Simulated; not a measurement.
Run report: SnCl2F2 (charge −1), geometry relaxation

- system: SnCl2F2, charge −1, multiplicity 2
- method: B3LYP/def2-SVP, UKS, core potentials def2-SVP

The geometry comes from this level: PBE0-D4/def2-TZVP. Figures and captions count atoms from 1; the log counts them from 0 in places.

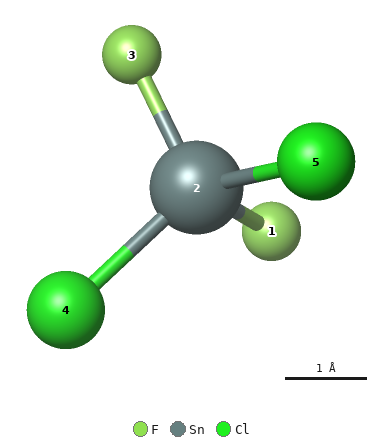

**Figure 1.** The structure as given in the input (ball-and-stick view, seen at a tilt; atoms are numbered from 1 in the order of the input). Sticks mark near contacts.

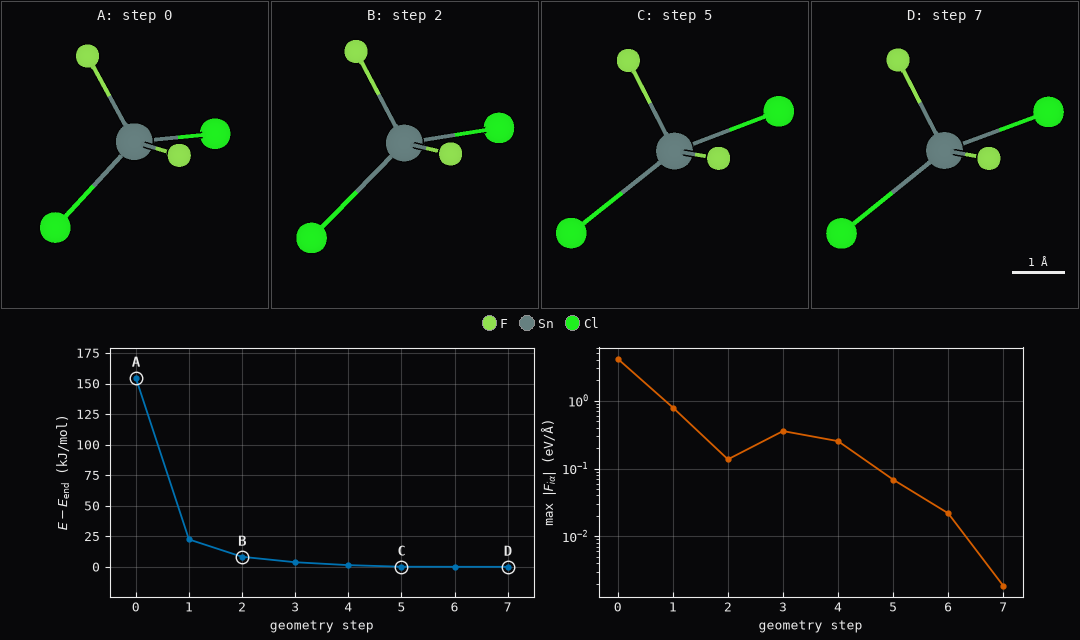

**Figure 2.** Frames of the relaxation (ball-and-stick view, seen at a tilt) above the curves, on which the letters mark them (the first geometry is step 0 here and step 1 in the log).

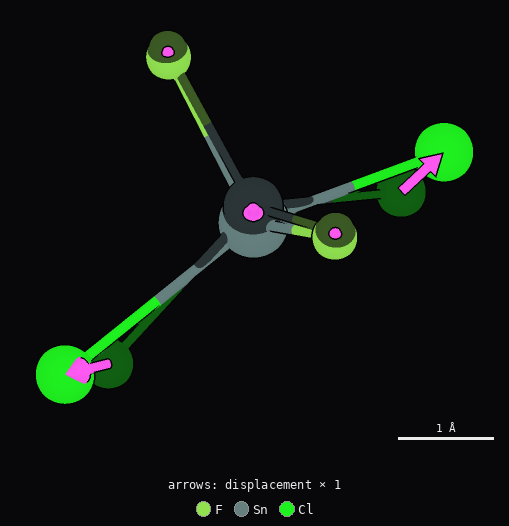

**Figure 3.** Start (faint) and end (solid) with the displacements as pink arrows, at true length (ball-and-stick view, seen at a tilt). The two geometries are laid on each other by the best rigid fit. After 7 geometry steps the energy has fallen by 154.7 kJ/mol. The largest force component goes from 4.2 to 0.0019 eV/Å. The largest moves after the best rigid fit, 0.62 Å, are those of Cl4 and Cl5. By element the largest moves are Cl 0.62 Å, Sn 0.28 Å, F 0.11 Å. Among the contacts that change: Sn2–Cl4 2.271 → 2.565 Å, F1–Sn2 1.887 → 1.983 Å. Among the angles that change: Cl4–Sn2–Cl5 114.0° → 148.1°, F1–Sn2–Cl4 109.3° → 100.5°, F1–Sn2–F3 105.5° → 97.3°. (Atoms are counted from 1 in the order of the input.)

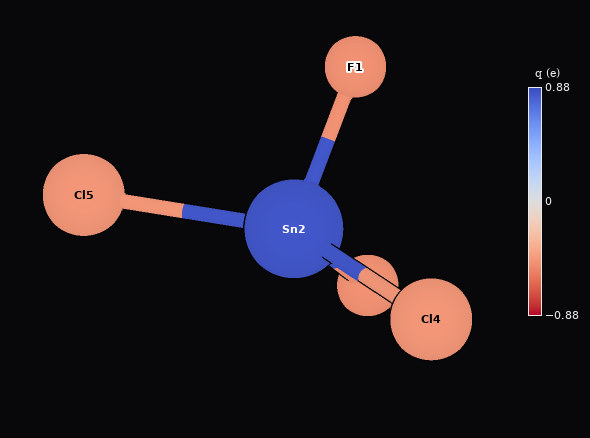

**Figure 4.** Mulliken charges, as the colour of each atom (ball-and-stick view, seen at a tilt; atoms are numbered from 1 in the order of the input). By element: F −0.47, Sn +0.84 and Cl −0.45 e.

The input and output of the run follow.

## The input
```yaml
basis:
  gaussian: {orbitals: def2-SVP}
crystal:
  periodic: [false, false, false]
  atoms:
    - {symbol: F, position_ang: [-0.136000, -0.318500, 1.871500]}
    - {symbol: Sn, position_ang: [0.031600, -0.036600, 0.013600]}
    - {symbol: F, position_ang: [1.509000, -1.080200, -0.523100]}
    - {symbol: Cl, position_ang: [-1.837700, -0.793000, -1.030000]}
    - {symbol: Cl, position_ang: [0.483000, 2.154700, -0.373400]}
relax: {}
hamiltonian: {xc: {name: B3LYP}}
magnetization: {spin_polarized: true, initial_magnetization: 1}
total_charge: -1
```

Run as:
```bash
dft run run.yaml --threads 1 --pin off --max-ram 3480MiB --events-out events.jsonl --progress --plain --runs-dir runs
```

## Output
```
The last accepted step is kept in runs//last_step.txt (removed where the run ends without a failure and the disk answers)
Functional definition: B3LYP
  name "B3LYP"
  parameter a0 = 0.2
  parameter ax = 0.72
  parameter ac = 0.81
  exchange = (1 - a0 - ax)*slater_x + ax*b88_x + a0*exact_x
  correlation = (1 - ac)*vwn_rpa_c + ac*lyp_c
987 factors; integrals over basis functions are off by at most 2.1e-4 eV
mean field evaluation 1: about -36304.0175 eV, gradient 1.6e1 eV
mean field evaluation 2: about -36302.5359 eV, gradient 2.8e1 eV
mean field evaluation 4: about -36305.1028 eV, gradient 6.4e-1 eV
mean field evaluation 8: about -36305.1565 eV, gradient 2.0e-2 eV
mean field evaluation 16: about -36305.1565 eV, gradient 4.1e-5 eV
mean field -36305.15651773 eV, -1334.1898935076 hartree, gradient 4.1e-5 eV, S^2 0.751440; 0 other end points of the search recorded, 0 dependent functions left out
the calculation of the forces begins
reference -36305.15675197 eV, -1334.1899021158 hartree; 38, 37 occupied and 52, 53 virtual orbitals, 987 factors
relax step   1: F+E_penalty+E_count = -36305.15651773 eV  Δ(F+E_penalty+E_count) = +0.000e0 eV  max|allowed force component| = 4.155e0 eV/Å  Δτ_max = 0.0000 Å  (27 SCF iters, accepted)
these checks for a lower state are left out or cut short: starts, cluster_reference, orbital_swaps, neighbouring_geometries, increment
987 factors; integrals over basis functions are off by at most 2.7e-4 eV
mean field -36306.52764129 eV, -1334.2402813692 hartree, gradient 1.5e-5 eV, S^2 0.752473; 0 other end points of the search recorded, 0 dependent functions left out
the calculation of the forces begins
reference -36306.52788237 eV, -1334.2402902287 hartree; 38, 37 occupied and 52, 53 virtual orbitals, 987 factors
relax step   2: F+E_penalty+E_count = -36306.52764129 eV  Δ(F+E_penalty+E_count) = -1.371e0 eV  max|allowed force component| = 7.944e-1 eV/Å  Δτ_max = 0.1981 Å  (37 SCF iters, accepted)
these checks for a lower state are left out or cut short: starts, cluster_reference, orbital_swaps, neighbouring_geometries, increment
987 factors; integrals over basis functions are off by at most 2.6e-4 eV
mean field -36306.67496618 eV, -1334.2456954588 hartree, gradient 1.4e-5 eV, S^2 0.753088; 0 other end points of the search recorded, 0 dependent functions left out
the calculation of the forces begins
reference -36306.67521065 eV, -1334.2457044430 hartree; 38, 37 occupied and 52, 53 virtual orbitals, 987 factors
relax step   3: F+E_penalty+E_count = -36306.67496618 eV  Δ(F+E_penalty+E_count) = -1.473e-1 eV  max|allowed force component| = 1.366e-1 eV/Å  Δτ_max = 0.1561 Å  (33 SCF iters, accepted)
these checks for a lower state are left out or cut short: starts, cluster_reference, orbital_swaps, neighbouring_geometries, increment
987 factors; integrals over basis functions are off by at most 2.4e-4 eV
mean field evaluation 32: about -36306.5396 eV, gradient 4.4e0 eV
mean field -36306.72109522 eV, -1334.2473906699 hartree, gradient 1.3e-5 eV, S^2 0.753307; 0 other end points of the search recorded, 0 dependent functions left out
the calculation of the forces begins
reference -36306.72133588 eV, -1334.2473995141 hartree; 38, 37 occupied and 52, 53 virtual orbitals, 987 factors
relax step   4: F+E_penalty+E_count = -36306.72109522 eV  Δ(F+E_penalty+E_count) = -4.613e-2 eV  max|allowed force component| = 3.572e-1 eV/Å  Δτ_max = 0.1941 Å  (33 SCF iters, accepted)
these checks for a lower state are left out or cut short: starts, cluster_reference, orbital_swaps, neighbouring_geometries, increment
987 factors; integrals over basis functions are off by at most 2.3e-4 eV
mean field -36306.74572805 eV, -1334.2482959097 hartree, gradient 2.2e-5 eV, S^2 0.753359; 0 other end points of the search recorded, 0 dependent functions left out
the calculation of the forces begins
reference -36306.74596548 eV, -1334.2483046350 hartree; 38, 37 occupied and 52, 53 virtual orbitals, 987 factors
relax step   5: F+E_penalty+E_count = -36306.74572805 eV  Δ(F+E_penalty+E_count) = -2.463e-2 eV  max|allowed force component| = 2.535e-1 eV/Å  Δτ_max = 0.1937 Å  (31 SCF iters, accepted)
these checks for a lower state are left out or cut short: starts, cluster_reference, orbital_swaps, neighbouring_geometries, increment
987 factors; integrals over basis functions are off by at most 2.4e-4 eV
mean field -36306.75921008 eV, -1334.2487913651 hartree, gradient 8.1e-6 eV, S^2 0.753055; 0 other end points of the search recorded, 0 dependent functions left out
the calculation of the forces begins
reference -36306.75944449 eV, -1334.2487999797 hartree; 38, 37 occupied and 52, 53 virtual orbitals, 987 factors
relax step   6: F+E_penalty+E_count = -36306.75921008 eV  Δ(F+E_penalty+E_count) = -1.348e-2 eV  max|allowed force component| = 6.865e-2 eV/Å  Δτ_max = 0.0606 Å  (34 SCF iters, accepted)
these checks for a lower state are left out or cut short: starts, cluster_reference, orbital_swaps, neighbouring_geometries, increment
987 factors; integrals over basis functions are off by at most 2.4e-4 eV
mean field -36306.75973750 eV, -1334.2488107474 hartree, gradient 1.5e-5 eV, S^2 0.753033; 0 other end points of the search recorded, 0 dependent functions left out
the calculation of the forces begins
reference -36306.75997332 eV, -1334.2488194137 hartree; 38, 37 occupied and 52, 53 virtual orbitals, 987 factors
relax step   7: F+E_penalty+E_count = -36306.75973750 eV  Δ(F+E_penalty+E_count) = -5.274e-4 eV  max|allowed force component| = 2.186e-2 eV/Å  Δτ_max = 0.0286 Å  (33 SCF iters, accepted)
these checks for a lower state are left out or cut short: starts, cluster_reference, orbital_swaps, neighbouring_geometries, increment
987 factors; integrals over basis functions are off by at most 2.4e-4 eV
mean field evaluation 64: about -36306.7601 eV, gradient 1.3e-5 eV
mean field -36306.76009258 eV, -1334.2488237963 hartree, gradient 1.3e-5 eV, S^2 0.753056; 0 other end points of the search recorded, 0 dependent functions left out
the calculation of the forces begins
reference -36306.76032794 eV, -1334.2488324457 hartree; 38, 37 occupied and 52, 53 virtual orbitals, 987 factors
relax step   8: F+E_penalty+E_count = -36306.76009258 eV  Δ(F+E_penalty+E_count) = -3.551e-4 eV  max|allowed force component| = 1.863e-3 eV/Å  Δτ_max = 0.0121 Å  (28 SCF iters, accepted)
987 factors; integrals over basis functions are off by at most 2.4e-4 eV
mean field -36306.76009258 eV, -1334.2488237963 hartree, gradient 1.3e-5 eV, S^2 0.753056; 1 other end points of the search recorded, 0 dependent functions left out
the calculation of the forces begins
reference -36306.76032794 eV, -1334.2488324457 hartree; 38, 37 occupied and 52, 53 virtual orbitals, 987 factors
Total energy: -36306.76032794 eV, -1334.2488324457 hartree
Atom 0 at    -0.192854    -0.256904     1.795871 Å, force    -0.001288     0.000629     0.001782 eV/Å
Atom 1 at    -0.128901     0.125832    -0.148392 Å, force    -0.001670     0.001663    -0.001677 eV/Å
Atom 2 at     1.437279    -1.011712    -0.577119 Å, force     0.001216    -0.000530    -0.001863 eV/Å
Atom 3 at    -2.035787    -1.374466    -0.981114 Å, force     0.000441    -0.001422     0.000755 eV/Å
Atom 4 at     0.970164     2.443651    -0.130645 Å, force     0.001302    -0.000341     0.001003 eV/Å
Dipole moment:    -0.188640     0.190910    -0.190312 e Å
```

## Trajectory as extended XYZ (Å, eV, eV/Å), 8 frames, from step=1 to step=8
```
5
Properties=species:S:1:pos:R:3:forces:R:3 step=1 energy=-36305.15652
F    -0.1360   -0.3185    1.8715   -0.2274  -0.5916   3.4596
Sn    0.0316   -0.0366    0.0136    0.0664  -0.0673   0.0630
F     1.5090   -1.0802   -0.5231    2.7629  -1.9753  -0.8971
Cl   -1.8377   -0.7930   -1.0300   -3.5350  -1.5208  -1.9447
Cl    0.4830    2.1547   -0.3734    0.9330   4.1550  -0.6807
5
Properties=species:S:1:pos:R:3:forces:R:3 step=2 energy=-36306.52764
F    -0.1305   -0.3462    1.9762    0.0372  -0.1998   0.7655
Sn    0.0475   -0.0527    0.0296   -0.2531   0.2563  -0.2565
F     1.5949   -1.1451   -0.5355    0.6271  -0.4727  -0.0941
Cl   -1.9978   -0.8738   -1.1143   -0.6671  -0.3781  -0.3380
Cl    0.5357    2.3442   -0.3975    0.2559   0.7944  -0.0769
5
Properties=species:S:1:pos:R:3:forces:R:3 step=3 energy=-36306.67497
F    -0.1078   -0.3614    1.9644    0.0646  -0.0204  -0.1366
Sn    0.0067   -0.0114   -0.0116   -0.0163   0.0166  -0.0167
F     1.5895   -1.1473   -0.5063   -0.0993   0.0555   0.1018
Cl   -2.0802   -1.0055   -1.1290   -0.0458  -0.1164   0.0056
Cl    0.6418    2.4520   -0.3589    0.0968   0.0648   0.0459
5
Properties=species:S:1:pos:R:3:forces:R:3 step=4 energy=-36306.72110
F    -0.1071   -0.3444    1.8853   -0.0319   0.1046  -0.3572
Sn   -0.0641    0.0602   -0.0830    0.1913  -0.1936   0.1930
F     1.5254   -1.1003   -0.4911   -0.2956   0.2268   0.0268
Cl   -2.1076   -1.1932   -1.0881    0.1477   0.0322   0.0912
Cl    0.8032    2.5040   -0.2645   -0.0115  -0.1700   0.0462
5
Properties=species:S:1:pos:R:3:forces:R:3 step=5 energy=-36306.74573
F    -0.1803   -0.2727    1.8222    0.0047   0.0528  -0.2535
Sn   -0.1162    0.1130   -0.1356    0.1121  -0.1134   0.1131
F     1.4609   -1.0326   -0.5669   -0.2049   0.1498   0.0516
Cl   -2.0739   -1.3671   -1.0096    0.1951   0.1473   0.0872
Cl    0.9594    2.4858   -0.1514   -0.1070  -0.2364   0.0017
5
Properties=species:S:1:pos:R:3:forces:R:3 step=6 energy=-36306.75921
F    -0.1918   -0.2553    1.7849   -0.0264   0.0269  -0.0271
Sn   -0.1393    0.1363   -0.1589    0.0678  -0.0687   0.0684
F     1.4286   -1.0056   -0.5739   -0.0268   0.0270  -0.0266
Cl   -2.0306   -1.3884   -0.9731   -0.0106   0.0032  -0.0083
Cl    0.9829    2.4394   -0.1205   -0.0040   0.0116  -0.0064
5
Properties=species:S:1:pos:R:3:forces:R:3 step=7 energy=-36306.75974
F    -0.1926   -0.2584    1.8020    0.0102  -0.0099   0.0085
Sn   -0.1236    0.1204   -0.1430   -0.0211   0.0214  -0.0213
F     1.4423   -1.0155   -0.5779    0.0087  -0.0092   0.0106
Cl   -2.0363   -1.3631   -0.9851   -0.0152  -0.0219  -0.0035
Cl    0.9601    2.4429   -0.1373    0.0174   0.0196   0.0057
5
Properties=species:S:1:pos:R:3:forces:R:3 step=8 energy=-36306.76009
F    -0.1929   -0.2569    1.7959   -0.0013   0.0006   0.0018
Sn   -0.1289    0.1258   -0.1484   -0.0017   0.0017  -0.0017
F     1.4373   -1.0117   -0.5771    0.0012  -0.0005  -0.0019
Cl   -2.0358   -1.3745   -0.9811    0.0004  -0.0014   0.0008
Cl    0.9702    2.4437   -0.1306    0.0013  -0.0003   0.0010
```

## Summary

| quantity | value |
| --- | --- |
| outcome | converged |
| total energy | −1334.248832 hartree |
| basis functions | 90 |
| largest force | 0.003 eV/Å |
| ⟨S²⟩ | 0.753 |
| SCF solution under orbital rotations | stable |
| hardware | 1 thread of Intel Xeon @ 2.50GHz (Skylake/Cascade Lake), 128 GiB of memory available, shared host |
| wall time | 66 s |
| peak memory | 0.33 GiB |
